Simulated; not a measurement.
C2H5AlClNO

```json
{"atom": "N", "x (Å)": "1.0528", "y (Å)": "-0.1175", "z (Å)": "0.5586"}
{"atom": "C", "x (Å)": "-0.0046", "y (Å)": "-0.7529", "z (Å)": "0.8613"}
{"atom": "C", "x (Å)": "-1.2302", "y (Å)": "-0.3572", "z (Å)": "0.0921"}
{"atom": "Cl", "x (Å)": "-1.5071", "y (Å)": "-1.9667", "z (Å)": "-0.8419"}
{"atom": "O", "x (Å)": "-1.0203", "y (Å)": "0.6865", "z (Å)": "-0.6801"}
{"atom": "Al", "x (Å)": "0.6808", "y (Å)": "1.2440", "z (Å)": "-0.8664"}
{"atom": "H", "x (Å)": "1.9051", "y (Å)": "-0.4022", "z (Å)": "1.0253"}
{"atom": "H", "x (Å)": "-0.0441", "y (Å)": "-1.5544", "z (Å)": "1.5960"}
{"atom": "H", "x (Å)": "-2.1296", "y (Å)": "-0.3018", "z (Å)": "0.7126"}
{"atom": "H", "x (Å)": "0.9287", "y (Å)": "2.6885", "z (Å)": "-0.2530"}
{"atom": "H", "x (Å)": "1.4337", "y (Å)": "0.7766", "z (Å)": "-2.1839"}
```

Geometry: PBE0-D4/def2-TZVP.

Level of theory: RKS PBE0-D4/def2-TZVPP.

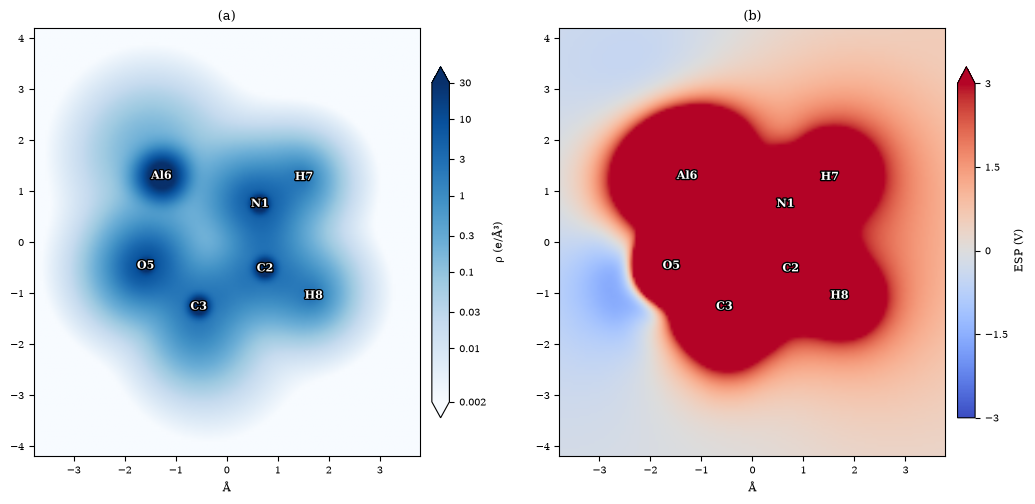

Figure 1. (a) total electron density; (b) electrostatic potential on the plane of atoms C3, C2 and H8.

What do the fields say about this system?

Answer. Atoms in the plane: N, C, O, Al and H.
C–N (1.27 Å): ρ at the midpoint is about 2.9 e/Å³.
C–O (1.32 Å): ρ at the midpoint is about 2.6 e/Å³.
C–C (1.50 Å): ρ at the midpoint is about 1.8 e/Å³.
Al–O (1.80 Å): ρ at the midpoint is about 0.72 e/Å³.
Al–N (2.01 Å): the density is about 0.53 e/Å³ at the midpoint.
In this plane, outside the dense part of the molecule, the potential is most negative (−1.6 V) near O5.

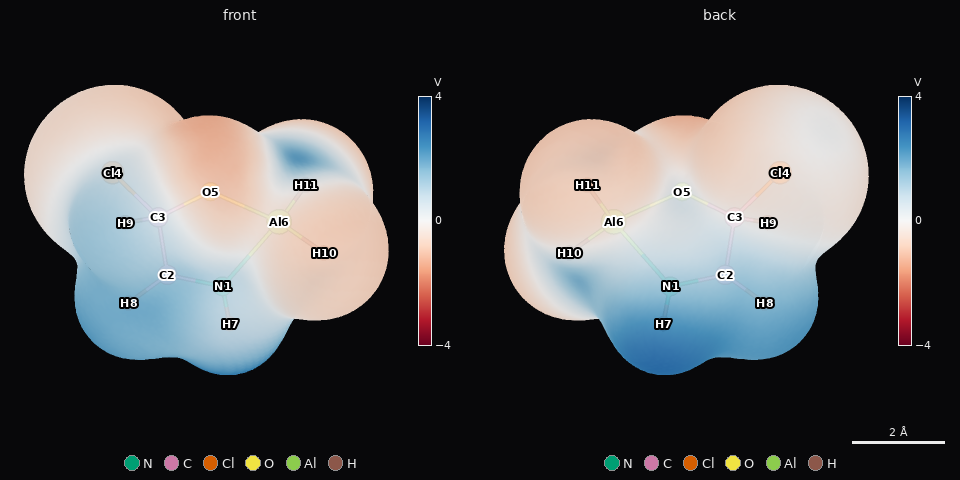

Figure 2. The molecular electrostatic potential painted on the density surface at 0.002 e/bohr³, seen from the front and from behind; red is negative and blue positive.

Describe the electrostatic potential map.

Answer. The most negative region (about −1.3 V) lies over O5, the most positive (about +3.0 V) over H7. O5 is a likely acceptor of a hydrogen bond.

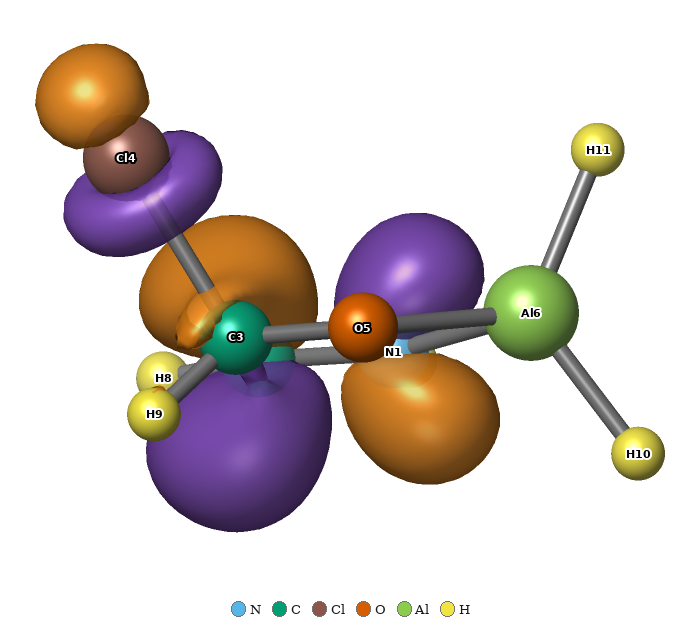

Figure 3. One frontier orbital at ±0.15 Å⁻³ᐟ² (orange and purple are the two phases), seen from one side.

Which orbital is it: HOMO or LUMO?

Answer. The LUMO, at −2.30 eV. Its weight (Hirshfeld) is mainly on C2 (about 40 %), N1 (about 25 %), Cl4 (about 15 %) and C3 (about 5 %); π-antibonding (π*) across C2–N1.

Time and hardware: the PBE0-D4/def2-TZVPP single point behind this (11 atoms in its input) took 4.5 s of wall time on 4 threads of Arm Neoverse V1. Command: `dft run in.yaml --threads 4 --pin off --events-out ev --progress --plain --max-ram 10444MiB`. The host was shared with other jobs. The program was a development build.
